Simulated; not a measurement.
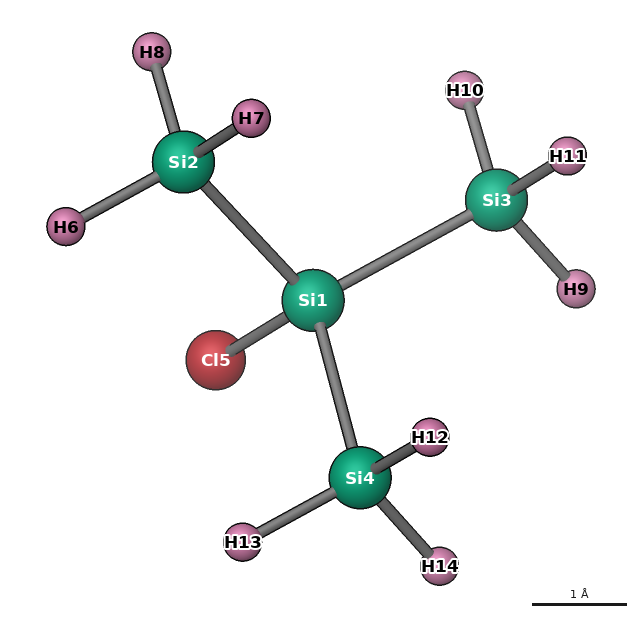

The view is orthographic, and the bar gives the scale. The geometry was computed by an optimisation with PBE0-D4/def2-TZVP.

Reconstruct the coordinates (Å) as seen: x to the right, y up, z towards the viewer, origin at the mean of the atomic positions.

```xyz
14
ClH9Si4
Si  -0.28  -0.17  -0.46
Si  -1.67   1.30   0.71
Si   1.67   0.90  -1.18
Si   0.22  -2.06   0.82
Cl  -1.32  -0.81  -2.16
H   -2.92   0.61   1.13
H   -0.94   1.77   1.93
H   -2.00   2.48  -0.13
H    2.52  -0.05  -1.95
H    1.33   2.06  -2.03
H    2.42   1.36   0.01
H    0.96  -1.63   2.04
H   -1.04  -2.75   1.23
H    1.06  -3.00   0.04
```

The PBE0-D4/def2-TZVP relaxation behind this (14 atoms in its input) took 10 s on one NVIDIA H100 GPU, with 4 threads of AMD EPYC 7R13. The host and GPU were shared, and the program was a development build.
